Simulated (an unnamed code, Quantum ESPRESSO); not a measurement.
# Screening and band shifts of 2H-TaS2, 1 layer, part 3 of 6

Aim: how 2H-TaS2, 1 layer screens a field along its normal, and what the field does to its bands.

Quantum ESPRESSO 7.5; plane-wave DFT, PBE, GBRV ultrasoft pseudopotentials; geometry and cross-check by the unnamed code with PAW datasets.

So far. Step 3 (Self-consistent run: no field): The run needed 12 iterations to bring the estimated error under 1e-09 Ry. Step 4 (Electrostatic potential): The vacuum is flat to 0.1 meV/Å, so its level is well defined. Inside the slab the curve depends on the local part of the pseudopotentials; only the vacuum level has a meaning of its own.

## (5) Band structure: no field

The density is frozen and the levels are solved along a path.

f0.bands.in reads:

```
&control
  prefix = 'f0.bands'
  outdir = './out'
  pseudo_dir = './pseudo'
  calculation = 'bands'
  tefield = .true.
  dipfield = .true.
/
&system
  ibrav = 0
  nat = 3
  ntyp = 2
  ecutwfc = 40
  ecutrho = 200
  occupations = 'smearing'
  smearing = 'fd'
  degauss = 0.004
  edir = 3
  emaxpos = 0.97
  eopreg = 0.04
  eamp = 0.0
  nbnd = 18
/
&electrons
  conv_thr = 1e-07
  mixing_beta = 0.4
  electron_maxstep = 120
  mixing_mode = 'local-TF'
/
ATOMIC_SPECIES
  S   32.0600  s_pbe_v1.4.uspp.F.UPF
  Ta  180.9479  ta_pbe_v1.uspp.F.UPF
CELL_PARAMETERS angstrom
  3.34080975271850 0.00000000000000 -0.00000000000000
  -1.67040487635925 2.89322611506503 0.00000000000000
  -0.00000000000000 0.00000000000000 20.48796024440000
ATOMIC_POSITIONS crystal
  S   0.333333333333 0.666666666667 0.423702288410
  Ta  -0.000000000000 -0.000000000000 0.499999997640
  S   0.333333333333 0.666666666667 0.576297713949
K_POINTS crystal_b
4
  0.0000000000 0.0000000000 0.0000000000 14
  0.5000000000 0.0000000000 0.0000000000 14
  0.3333333333 0.3333333333 0.0000000000 14
  0.0000000000 0.0000000000 0.0000000000 1
```

Command:

```bash
$ cp -r out/f0.save out/f0.bands.save
$ cp out/f0.xml out/f0.bands.xml
$ OMP_NUM_THREADS=1 mpirun -n 4 pw.x -nk 4 -in f0.bands.in > f0.bands.out
```

Log:

```text
[banner, memory and clock lines left out]
Program PWSCF v.7.5 starts

          URL

     Presently no symmetry can be used with electric field

     Atomic positions and unit cell read from directory:
     ./out/f0.bands.save/

     G-vector sticks info

     bravais-lattice index     =            0
     lattice parameter (alat)  =       6.3132  a.u.
     unit-cell volume          =    1336.3784 (a.u.)^3
     number of atoms/cell      =            3
     number of atomic types    =            2
     number of electrons       =        25.00
     number of Kohn-Sham states=           18
     kinetic-energy cutoff     =      40.0000  Ry
     charge density cutoff     =     200.0000  Ry
     Exchange-correlation= SLA  PW   PBE  PBE
                           (   1   4   3   4   0   0   0)

     celldm(1)=   6.313215  celldm(2)=   0.000000  celldm(3)=   0.000000
     celldm(4)=   0.000000  celldm(5)=   0.000000  celldm(6)=   0.000000

     crystal axes: (cart. coord. in units of alat)
               a(1) = (   1.000000   0.000000  -0.000000 )
               a(2) = (  -0.500000   0.866025   0.000000 )
               a(3) = (  -0.000000   0.000000   6.132633 )

     reciprocal axes: (cart. coord. in units 2 pi/alat)
               b(1) = (  1.000000  0.577350  0.000000 )
               b(2) = ( -0.000000  1.154701 -0.000000 )
               b(3) = (  0.000000  0.000000  0.163062 )

     PseudoPot. # 1 for S  read from file:
     ./pseudo/s_pbe_v1.4.uspp.F.UPF
     Pseudo is Ultrasoft + core correction, Zval =  6.0
     Generated by new atomic code, or converted to UPF format
     Using radial grid of  907 points,  6 beta functions with:
                l(1) =   0
                l(2) =   0
                l(3) =   1
                l(4) =   1
                l(5) =   2
                l(6) =   2
     Q(r) pseudized with  8 coefficients,  rinner =    1.300   1.300   1.300
                                                       1.300   1.300

     PseudoPot. # 2 for Ta read from file:
     ./pseudo/ta_pbe_v1.uspp.F.UPF
     Pseudo is Ultrasoft + core correction, Zval = 13.0
     Generated by new atomic code, or converted to UPF format
     Using radial grid of  921 points,  7 beta functions with:
                l(1) =   0
                l(2) =   0
                l(3) =   1
                l(4) =   1
                l(5) =   2
                l(6) =   2
                l(7) =   3
     Q(r) pseudized with  6 coefficients,  rinner =    1.300   1.300   1.300
                                                       1.300   1.300   1.300
                                                       1.300

     atomic species   valence    mass     pseudopotential
     S                 6.00    32.06000     S ( 1.00)
     Ta               13.00   180.94790     Ta( 1.00)

     No symmetry found

   Cartesian axes

     site n.     atom                  positions (alat units)
         1        S      tau(   1) = (  -0.0000000   0.5773503   2.5984106  )
         2        Ta     tau(   2) = (   0.0000000   0.0000000   3.0663165  )
         3        S      tau(   3) = (  -0.0000000   0.5773503   3.5342224  )

     number of k points=    43  Fermi-Dirac smearing, width (Ry)=  0.0040
                       cart. coord. in units 2pi/alat
        k(    1) = (   0.0000000   0.0000000   0.0000000), wk =   0.0465116
        k(    2) = (   0.0357143   0.0206197   0.0000000), wk =   0.0465116
        k(    3) = (   0.0714286   0.0412393   0.0000000), wk =   0.0465116
        k(    4) = (   0.1071429   0.0618590   0.0000000), wk =   0.0465116
        k(    5) = (   0.1428571   0.0824786   0.0000000), wk =   0.0465116
        k(    6) = (   0.1785714   0.1030983   0.0000000), wk =   0.0465116
        k(    7) = (   0.2142857   0.1237179   0.0000000), wk =   0.0465116
        k(    8) = (   0.2500000   0.1443376   0.0000000), wk =   0.0465116
        k(    9) = (   0.2857143   0.1649572   0.0000000), wk =   0.0465116
        k(   10) = (   0.3214286   0.1855769   0.0000000), wk =   0.0465116
        k(   11) = (   0.3571429   0.2061965   0.0000000), wk =   0.0465116
        k(   12) = (   0.3928571   0.2268162   0.0000000), wk =   0.0465116
        k(   13) = (   0.4285714   0.2474358   0.0000000), wk =   0.0465116
        k(   14) = (   0.4642857   0.2680555   0.0000000), wk =   0.0465116
        k(   15) = (   0.5000000   0.2886751   0.0000000), wk =   0.0465116
        k(   16) = (   0.4880952   0.3092948   0.0000000), wk =   0.0465116
        k(   17) = (   0.4761905   0.3299144   0.0000000), wk =   0.0465116
        k(   18) = (   0.4642857   0.3505341   0.0000000), wk =   0.0465116
        k(   19) = (   0.4523810   0.3711537   0.0000000), wk =   0.0465116
        k(   20) = (   0.4404762   0.3917734   0.0000000), wk =   0.0465116
        k(   21) = (   0.4285714   0.4123930   0.0000000), wk =   0.0465116
        k(   22) = (   0.4166667   0.4330127   0.0000000), wk =   0.0465116
        k(   23) = (   0.4047619   0.4536324   0.0000000), wk =   0.0465116
        k(   24) = (   0.3928571   0.4742520   0.0000000), wk =   0.0465116
        k(   25) = (   0.3809524   0.4948717   0.0000000), wk =   0.0465116
        k(   26) = (   0.3690476   0.5154913   0.0000000), wk =   0.0465116
        k(   27) = (   0.3571429   0.5361110   0.0000000), wk =   0.0465116
        k(   28) = (   0.3452381   0.5567306   0.0000000), wk =   0.0465116
        k(   29) = (   0.3333333   0.5773503   0.0000000), wk =   0.0465116
        k(   30) = (   0.3095238   0.5361110   0.0000000), wk =   0.0465116
        k(   31) = (   0.2857143   0.4948717   0.0000000), wk =   0.0465116
        k(   32) = (   0.2619048   0.4536324   0.0000000), wk =   0.0465116
        k(   33) = (   0.2380952   0.4123930   0.0000000), wk =   0.0465116
        k(   34) = (   0.2142857   0.3711537   0.0000000), wk =   0.0465116
        k(   35) = (   0.1904762   0.3299144   0.0000000), wk =   0.0465116
        k(   36) = (   0.1666667   0.2886751   0.0000000), wk =   0.0465116
        k(   37) = (   0.1428571   0.2474358   0.0000000), wk =   0.0465116
        k(   38) = (   0.1190476   0.2061965   0.0000000), wk =   0.0465116
        k(   39) = (   0.0952381   0.1649572   0.0000000), wk =   0.0465116
        k(   40) = (   0.0714286   0.1237179   0.0000000), wk =   0.0465116
        k(   41) = (   0.0476190   0.0824786   0.0000000), wk =   0.0465116
        k(   42) = (   0.0238095   0.0412393   0.0000000), wk =   0.0465116
        k(   43) = (   0.0000000   0.0000000   0.0000000), wk =   0.0465116

     Dense  grid:    63949 G-vectors     FFT dimensions: (  30,  30, 180)

     Smooth grid:    45617 G-vectors     FFT dimensions: (  25,  25, 160)

[...]
3.3146   5.1604

          k = 0.3214 0.1856 0.0000 (  5713 PWs)   bands (ev):

   -69.4434 -36.0231 -35.8861 -35.8631 -14.2252 -13.4765  -6.3755  -5.4016
    -5.0721  -3.9194  -2.9236  -2.7545  -1.6757   1.8252   1.9668   2.6179
     3.4866   5.2818

          k = 0.3571 0.2062 0.0000 (  5707 PWs)   bands (ev):

   -69.4421 -36.0500 -35.8808 -35.8696 -14.0493 -13.4260  -6.5944  -5.2969
    -5.2897  -4.0406  -2.8229  -2.8105  -1.7445   1.9156   2.1109   2.7793
     3.6249   5.1081

          k = 0.3929 0.2268 0.0000 (  5715 PWs)   bands (ev):

   -69.4411 -36.0726 -35.8763 -35.8749 -13.8957 -13.3824  -6.7898  -5.4694
    -5.2185  -4.1373  -2.8525  -2.7436  -1.7439   2.0198   2.2604   2.9037
     3.7292   4.7495

          k = 0.4286 0.2474 0.0000 (  5711 PWs)   bands (ev):

   -69.4403 -36.0893 -35.8790 -35.8730 -13.7754 -13.3488  -6.9413  -5.6034
    -5.1734  -4.2077  -2.8811  -2.6872  -1.6989   2.1187   2.4062   2.9872
     3.8013   4.3759

          k = 0.4643 0.2681 0.0000 (  5711 PWs)   bands (ev):

   -69.4399 -36.0997 -35.8815 -35.8709 -13.6985 -13.3276  -7.0370  -5.6863
    -5.1531  -4.2504  -2.8976  -2.6538  -1.6479   2.1904   2.5273   3.0333
     3.8434   4.0876

          k = 0.5000 0.2887 0.0000 (  5718 PWs)   bands (ev):

   -69.4397 -36.1033 -35.8823 -35.8703 -13.6720 -13.3203  -7.0697  -5.7143
    -5.1478  -4.2647  -2.9030  -2.6427  -1.6261   2.2166   2.5788   3.0477
     3.8572   3.9752

          k = 0.4881 0.3093 0.0000 (  5708 PWs)   bands (ev):

   -69.4397 -36.1028 -35.8832 -35.8702 -13.6694 -13.3191  -7.0617  -5.7209
    -5.1459  -4.2653  -2.9025  -2.6830  -1.6064   2.2096   2.5823   3.0635
     3.8349   3.9927

          k = 0.4762 0.3299 0.0000 (  5700 PWs)   bands (ev):

   -69.4396 -36.1012 -35.8863 -35.8699 -13.6618 -13.3156  -7.0377  -5.7406
    -5.1403  -4.2667  -2.9016  -2.7946  -1.5554   2.1864   2.5947   3.1105
     3.7722   4.0441

          k = 0.4643 0.3505 0.0000 (  5704 PWs)   bands (ev):

   -69.4395 -36.0988 -35.8913 -35.8695 -13.6495 -13.3099  -6.9981  -5.7727
    -5.1313  -4.2674  -2.9581  -2.9015  -1.4877   2.1434   2.6193   3.1858
     3.6808   4.1256

          k = 0.4524 0.3712 0.0000 (  5684 PWs)   bands (ev):

   -69.4394 -36.0953 -35.8979 -35.8690 -13.6329 -13.3022  -6.9433  -5.8158
    -5.1193  -4.2655  -3.1566  -2.9039  -1.4137   2.0777   2.6586   3.2830
     3.5765   4.2323

          k = 0.4405 0.3918 0.0000 (  5684 PWs)   bands (ev):

   -69.4393 -36.0910 -35.9062 -35.8684 -13.6125 -13.2929  -6.8742  -5.8683
    -5.1053  -4.2594  -3.3774  -2.9107  -1.3379   1.9894   2.7126   3.3650
     3.5032   4.3583

          k = 0.4286 0.4124 0.0000 (  5684 PWs)   bands (ev):

   -69.4391 -36.0858 -35.9161 -35.8678 -13.5893 -13.2823  -6.7915  -5.9274
    -5.0901  -4.2479  -3.6113  -2.9231  -1.2608   1.8806   2.7793   3.3073
     3.5887   4.4979

          k = 0.4167 0.4330 0.0000 (  5672 PWs)   bands (ev):

   -69.4389 -36.0796 -35.9270 -35.8670 -13.5640 -13.2709  -6.6968  -5.9904
    -5.0750  -4.2306  -3.8503  -2.9418  -1.1815   1.7549   2.8562   3.2088
     3.7337   4.6466

          k = 0.4048 0.4536 0.0000 (  5672 PWs)   bands (ev):

   -69.4388 -36.0729 -35.9389 -35.8662 -13.5377 -13.2592  -6.5915  -6.0540
    -5.0619  -4.2081  -4.0870  -2.9668  -1.0988   1.6167   2.9402   3.1173
     3.8869   4.8005

          k = 0.3929 0.4743 0.0000 (  5678 PWs)   bands (ev):

   -69.4386 -36.0656 -35.9512 -35.8655 -13.5117 -13.2478  -6.4782  -6.1151
    -5.0539  -4.3131  -4.1814  -2.9969  -1.0125   1.4718   3.0279   3.0395
     4.0355   4.9568

          k = 0.3810 0.4949 0.0000 (  5660 PWs)   bands (ev):

   -69.4384 -36.0576 -35.9635 -35.8648 -13.4873 -13.2372  -6.3602  -6.1704
    -5.0568  -4.5167  -4.1527  -3.0299  -0.9241   1.3270   2.9778   3.1155
     4.1698   5.1131

          k = 0.3690 0.5155 0.0000 (  5654 PWs)   bands (ev):

   -69.4383 -36.0496 -35.9755 -35.8642 -13.4658 -13.2281  -6.2431  -6.2172
    -5.0826  -4.6789  -4.1246  -3.0629  -0.8377   1.1916   2.9325   3.1975
     4.2811   5.2676

          k = 0.3571 0.5361 0.0000 (  5660 PWs)   bands (ev):

   -69.4382 -36.0417 -35.9865 -35.8638 -13.4486 -13.2210  -6.2530  -6.1363
    -5.1420  -4.7779  -4.1003  -3.0917  -0.7613   1.0773   2.9026   3.2673
     4.3628   5.4177

          k = 0.3452 0.5567 0.0000 (  5660 PWs)   bands (ev):

   -69.4381 -36.0353 -35.9949 -35.8636 -13.4373 -13.2164  -6.2757  -6.0569
    -5.2118  -4.8190  -4.0836  -3.1120  -0.7064   0.9986   2.8867   3.3166
     4.4113   5.5577

          k = 0.3333 0.5774 0.0000 (  5640 PWs)   bands (ev):

   -69.4381 -36.0324 -35.9981 -35.8635 -13.4332 -13.2148  -6.2836  -6.0269
    -5.2427  -4.8285  -4.0775  -3.1196  -0.6858   0.9700   2.8822   3.3353
     4.4269   5.6422

          k = 0.3095 0.5361 0.0000 (  5662 PWs)   bands (ev):

   -69.4382 -36.0402 -35.9876 -35.8639 -13.4520 -13.2218  -6.2500  -6.1187
    -5.1411  -4.7965  -4.1023  -3.0870  -0.7681   1.0828   2.8924   3.2482
     4.3764   5.5235

          k = 0.2857 0.4949 0.0000 (  5678 PWs)   bands (ev):

   -69.4386 -36.0494 -35.9681 -35.8655 -13.5130 -13.2437  -6.2624  -6.1460
    -5.0283  -4.6443  -4.1645  -2.9967  -0.9614   1.3508   2.8966   3.0022
     4.2652   5.5259

          k = 0.2619 0.4536 0.0000 (  5692 PWs)   bands (ev):

   -69.4392 -36.0521 -35.9471 -35.8684 -13.6198 -13.2801  -6.3498  -5.9710
    -5.0380  -4.3611  -4.2349  -2.8721  -1.1736   1.6274   2.6902   2.8535
     4.1495   5.6269

          k = 0.2381 0.4124 0.0000 (  5696 PWs)   bands (ev):

   -69.4402 -36.0466 -35.9261 -35.8726 -13.7703 -13.3293  -6.3522  -5.7296
    -5.1233  -4.2865  -4.0464  -2.7369  -1.3471   1.7520   2.4468   2.7403
     4.0510   5.7718

          k = 0.2143 0.3712 0.0000 (  5704 PWs)   bands (ev):

   -69.4415 -36.0327 -35.9061 -35.8780 -13.9567 -13.3883  -6.2684  -5.4311
    -5.2636  -4.2997  -3.7517  -2.6085  -1.4540   1.6559   2.3373   2.5701
     3.9438   5.9053

          k = 0.1905 0.3299 0.0000 (  5694 PWs)   bands (ev):

   -69.4429 -36.0111 -35.8874 -35.8842 -14.1676 -13.4535  -6.1151  -5.4386
    -5.0903  -4.2600  -3.5152  -2.4988  -1.4791   1.5043   2.2405   2.3752
     3.7869   5.7007

          k = 0.1667 0.2887 0.0000 (  5719 PWs)   bands (ev):

   -69.4446 -35.9835 -35.8912 -35.8706 -14.3901 -13.5214  -5.9689  -5.5674
    -4.7311  -4.1526  -3.3746  -2.4150  -1.4090   1.4180   2.1057   2.1839
     3.5602   5.3269

          k = 0.1429 0.2474 0.0000 (  5735 PWs)   bands (ev):

   -69.4463 -35.9515 -35.8985 -35.8559 -14.6111 -13.5883  -6.0524  -5.4225
    -4.3918  -3.9567  -3.3459  -2.3604  -1.2437   1.4174   1.9645   2.0171
     3.2719   4.9657

          k = 0.1190 0.2062 0.0000 (  5733 PWs)   bands (ev):

   -69.4480 -35.9180 -35.9057 -35.8432 -14.8188 -13.6509  -6.2603  -5.1077
    -4.1013  -3.6693  -3.4058  -2.3358  -1.0149   1.4812   1.8578   1.8894
     2.9471   4.6372

          k = 0.0952 0.1650 0.0000 (  5737 PWs)   bands (ev):

   -69.4495 -35.9123 -35.8854 -35.8328 -15.0031 -13.7063  -6.4700  -4.7509
    -3.8352  -3.5110  -3.3492  -2.3415  -0.7747   1.5756   1.8111   1.8169
     2.6174   4.3325

          k = 0.0714 0.1237 0.0000 (  5741 PWs)   bands (ev):

   -69.4509 -35.9180 -35.8566 -35.8248 -15.1554 -13.7521  -6.6510  -4.3981
    -3.6235  -3.5670  -3.0632  -2.3798  -0.5711   1.6818   1.7867   1.8440
     2.3162   3.9999

          k = 0.0476 0.0825 0.0000 (  5729 PWs)   bands (ev):

   -69.4519 -35.9224 -35.8338 -35.8189 -15.2691 -13.7863  -6.7890  -4.0913
    -3.7180  -3.2971  -2.8499  -2.4568  -0.4307   1.8022   1.8076   1.9003
     2.0750   3.6122

          k = 0.0238 0.0412 0.0000 (  5731 PWs)   bands (ev):

   -69.4525 -35.9252 -35.8193 -35.8155 -15.3393 -13.8074  -6.8751  -3.8781
    -3.7797  -3.0451  -2.7235  -2.5765  -0.3546   1.8466   1.9141   1.9196
     1.9459   3.3011

          k = 0.0000 0.0000 0.0000 (  5705 PWs)   bands (ev):

   -69.4527 -35.9259 -35.8142 -35.8142 -15.3631 -13.8145  -6.9043  -3.8010
    -3.8010  -2.8917  -2.6824  -2.6824  -0.3312   1.8660   1.8660   1.9626
     1.9626   3.1832

     XML data file, pseudopotentials, collected wavefunctions

[key lines of the parts left out:]
Dipole field         -0.0000 Ry au,
```

Band numbers count within the set of bands kept for display. The electronic bands at the labelled points (eV, zero at the Fermi level; # counts the bands kept):

```
point     #3     #4     #5     #6     #7    #8    #9   #10
    Γ  -2.44  -1.53  -1.32  -1.32   1.03  3.23  3.23  3.32
    M  -3.79  -2.90  -1.54  -1.28  -0.27  3.58  3.94  4.41
    K  -3.88  -3.47  -2.72  -1.76   0.67  2.33  4.24  4.70
    Γ  -2.44  -1.53  -1.32  -1.32   1.03  3.23  3.23  3.32
```

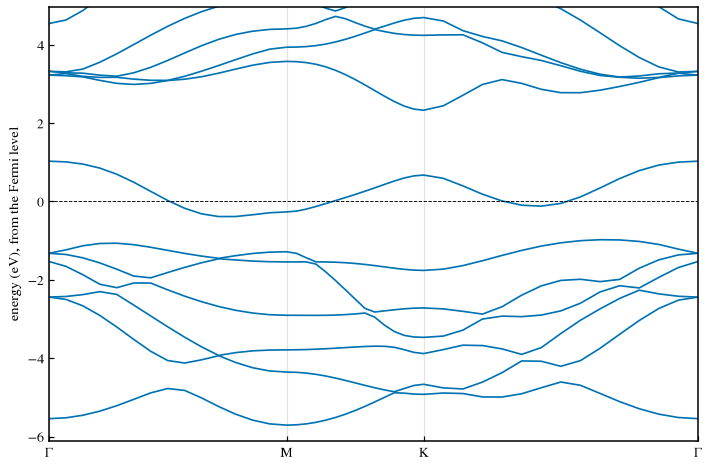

Electronic bands along the path.

## (6) SCF with pw.x: field 0.1 V/Å

eamp is the field in Hartree atomic units (1 a.u. = 51.42 V/Å). With dipfield on, it is the field in the vacuum beside an isolated sheet. The run starts from the density of the one before.

f1.in reads:

```
&control
  prefix = 'f1'
  outdir = './out'
  pseudo_dir = './pseudo'
  calculation = 'scf'
  tprnfor = .true.
  tefield = .true.
  dipfield = .true.
/
&system
  ibrav = 0
  nat = 3
  ntyp = 2
  ecutwfc = 40
  ecutrho = 200
  occupations = 'smearing'
  smearing = 'fd'
  degauss = 0.004
  edir = 3
  emaxpos = 0.97
  eopreg = 0.04
  eamp = 0.00194469
/
&electrons
  conv_thr = 1e-09
  mixing_beta = 0.4
  electron_maxstep = 120
  mixing_mode = 'plain'
  startingpot = 'file'
/
ATOMIC_SPECIES
  S   32.0600  s_pbe_v1.4.uspp.F.UPF
  Ta  180.9479  ta_pbe_v1.uspp.F.UPF
CELL_PARAMETERS angstrom
  3.34080975271850 0.00000000000000 -0.00000000000000
  -1.67040487635925 2.89322611506503 0.00000000000000
  -0.00000000000000 0.00000000000000 20.48796024440000
ATOMIC_POSITIONS crystal
  S   0.333333333333 0.666666666667 0.423702288410
  Ta  -0.000000000000 -0.000000000000 0.499999997640
  S   0.333333333333 0.666666666667 0.576297713949
K_POINTS automatic
  12 12 1 0 0 0
```

Command:

```bash
$ cp -r out/f0.save out/f1.save
$ OMP_NUM_THREADS=1 mpirun -n 4 pw.x -nk 4 -in f1.in > f1.out
```

Log:

```text
[banner, memory and clock lines left out]
Program PWSCF v.7.5 starts
[...]
number of electrons       =        25.00
     number of Kohn-Sham states=           17
     kinetic-energy cutoff     =      40.0000  Ry
     charge density cutoff     =     200.0000  Ry
[...]
number of k points=    74  Fermi-Dirac smearing, width (Ry)=  0.0040
[...]
Dense  grid:    63949 G-vectors     FFT dimensions: (  30,  30, 180)
[...]
The initial density is read from file :
[...]
negative rho (up, down):  9.548E-02 0.000E+00
[...]
Starting wfcs are   21 randomized atomic wfcs
[...]
negative rho (up, down):  9.548E-02 0.000E+00
[...]
estimated scf accuracy    <       0.00920174 Ry
[...]
negative rho (up, down):  9.548E-02 0.000E+00
[...]
estimated scf accuracy    <       0.10403488 Ry
[...]
negative rho (up, down):  9.548E-02 0.000E+00
[...]
estimated scf accuracy    <       0.00009666 Ry
[...]
negative rho (up, down):  9.548E-02 0.000E+00
[...]
estimated scf accuracy    <       0.00000697 Ry
[...]
negative rho (up, down):  9.548E-02 0.000E+00
[...]
estimated scf accuracy    <       0.00000037 Ry
[...]
negative rho (up, down):  9.548E-02 0.000E+00
[...]
estimated scf accuracy    <       0.00000016 Ry
[...]
negative rho (up, down):  9.548E-02 0.000E+00
[...]
estimated scf accuracy    <       0.00000001 Ry
[...]
negative rho (up, down):  9.548E-02 0.000E+00
[...]
Computed dipole along edir(3) :
        Dipole                0.0515 Ry au,          0.1309 Debye
        Dipole field          0.0005 Ry au,
        E field amplitude [Ha a.u.]:  1.9447E-03
        Potential amp.        0.1086 Ry
        Total length         37.1680 bohr
[...]
the Fermi energy is    -1.3447 ev
!    total energy              =    -190.30967272 Ry
     estimated scf accuracy    <          7.6E-10 Ry
     smearing contrib. (-TS)   =      -0.00168206 Ry
     internal energy E=F+TS    =    -190.30799066 Ry
[...]
one-electron contribution =    -957.54257059 Ry
     hartree contribution      =     478.18362009 Ry
     xc contribution           =     -59.14211420 Ry
     ewald contribution        =     348.19324935 Ry
     electric field correction =      -0.00017531 Ry
     convergence has been achieved in   8 iterations
     negative rho (up, down):  9.548E-02 0.000E+00
[...]
Total force =     0.001200     Total SCF correction =     0.000127
[...]
```

This step gave:

* free energy: -2589.2950 eV
* energy at zero smearing: -2589.2836 eV
* Fermi energy: -1.345 eV
* dipole along the normal: 0.02725 e·Å

The dipole goes from -0.0000 to 0.0273 e Å, 0.2727 e Å per V/Å.

## (7) Potential by pp.x

f1.pot.in reads:

```
&inputpp
  prefix = 'f1'
  outdir = './out'
  filplot = 'f1.pot.dat'
  plot_num = 11
/
```

Command:

```bash
$ OMP_NUM_THREADS=1 mpirun -n 4 pp.x -in f1.pot.in > f1.pot.out
```

Read from the output:

| Item | Value |
| --- | --- |
| slope of the potential above | 0.1000 eV/Å |
| upper vacuum line continued to the top atoms, over the Fermi level | 5.825 eV |
| slope of the potential below | 0.09998 eV/Å |
| lower vacuum line continued to the bottom atoms, over the Fermi level | 6.022 eV |

The slope in the vacuum is 0.100 eV/Å for an applied 0.10 V/Å, as it should be.

(Part 3 of 6 ends here.)

[Logs are printed without paths, hosts, clocks, repeated set-up lines and the standing remarks that a program may print on its own settings, such as how far it seeks lower states.]

[Hosts, paths, dates, database ids (printed as entryN), source tags and the programs' standing remarks are cut or masked in the printed files.]

[Maps of the electrostatic potential energy from the unnamed code leave out the sawtooth potential of an applied field or a dipole correction, so their vacuum need not be flat; planar profiles and work functions include it.]
